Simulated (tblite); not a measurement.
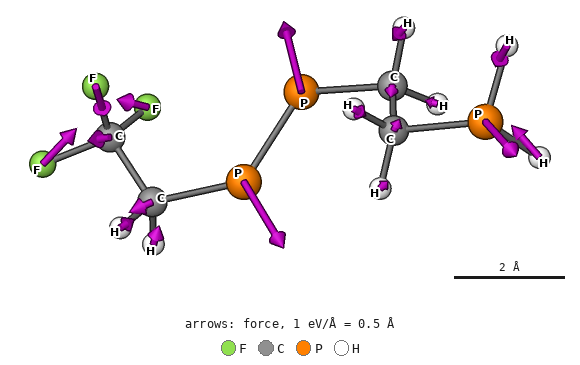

Starting geometry of C₄H₈F₃P₃ with the computed forces as purple arrows. Style: ball-and-stick. Shown from a free direction.

Level of theory: tblite 0.8.0, GFN2-xTB geometry optimisation, gas phase. 

> Is this structure relaxed? If not, where do the atoms go?

It isn't relaxed: the largest force vector, on a P atom, is 3.53 eV/Å. The final displacements have little in common with the starting forces (cosine between the two patterns 0.13). The energy falls by 180.5 kJ/mol in 168 geometry steps. An F atom moves most after the best rigid fit: 1.16 Å. By element the largest moves are F 1.16 Å, P 0.99 Å, H 0.99 Å, C 0.54 Å. Near-neighbour distances that change, for instance: C–F 1.413 → 1.343 Å, H–P 1.464 → 1.397 Å, C–P 1.842 → 1.886 Å, C–F 1.382 → 1.342 Å. Among the angles between lasting bonds that change: C–P–P 124.7° → 97.1°, C–P–H 110.8° → 95.5°, H–P–H 106.3° → 91.8°. Among other motions, groups turn about C–P by about 75°, C–P by about 25°. Cost: 1.9 s on 1 thread of Arm Neoverse V1, with other jobs on the host.
